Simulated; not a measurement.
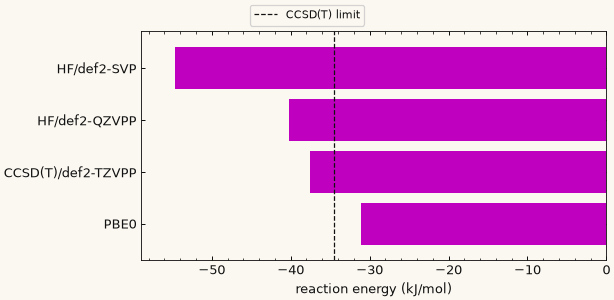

Electronic reaction energy of CH₆OSSi (OCS[SiH3]) + CH₄FN (NCF) → C₂H₆FNO (NC(F)CO) + SiH₄S ([SiH3]S) (SMILES in brackets) at several levels (functionals in def2-TZVPP unless a basis is named), isolated molecules at PBE0-D4 triple-zeta geometries, minima by their frequencies, no zero-point or thermal terms. The line is frozen-core CCSD(T) at the basis limit (MP2 extrapolated from triple and quadruple zeta, plus CCSD(T) less MP2 in a smaller set). The distance of HF/def2-SVP and CCSD(T)/def2-TZVPP to the limit includes basis error.

### What range do the values span, the line included?

From −54.6 kJ/mol (HF/def2-SVP) to −31.0 kJ/mol (PBE0).

### Give the values.

| level | kJ/mol | less CCSD(T) limit |
| --- | --- | --- |
| HF/def2-SVP | −54.6 | −20.1 |
| HF/def2-QZVPP | −40.2 | −5.7 |
| CCSD(T)/def2-TZVPP | −37.5 | −3.0 |
| PBE0 | −31.0 | 3.5 |
| CCSD(T) limit | −34.5 | 0.0 |

Caveats: one conformer of each flexible molecule.
